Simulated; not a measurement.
```sh
dft run in.yaml --threads 2 --pin off --events-out ev --progress --plain --max-ram 4352MiB
```

```yaml
crystal:
  periodic: [false, false, false]
  atoms:
    - {symbol: F, position_ang: [-1.981696, 0.947711, 0.881519]}
    - {symbol: Al, position_ang: [-0.700402, 0.829859, -0.159818]}
    - {symbol: Te, position_ang: [0.884176, -1.135279, 0.285336]}
    - {symbol: H, position_ang: [1.797922, -0.642281, -1.007036]}
basis:
  gaussian: {orbitals: def2-TZVPP}
magnetization: {spin_polarized: true, initial_magnetization: 1}
hamiltonian: {xc: r2scan, dispersion: d4}
```

What structure does this define?

Formula AlFHTe. SMILES: `[F][Al][TeH]`. The point group is Cs. It is an open-shell species. All atoms lie on one plane. Coordination: 1 Al bent; 1 Te bent.

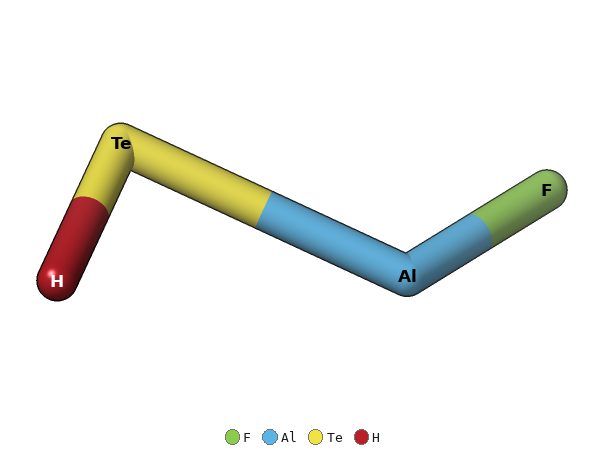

The r2SCAN-D4/def2-TZVPP run behind this (4 atoms in its input) took 6.5 s of wall time on 2 threads of Arm Neoverse V1. The host was shared, and the program was a development build.
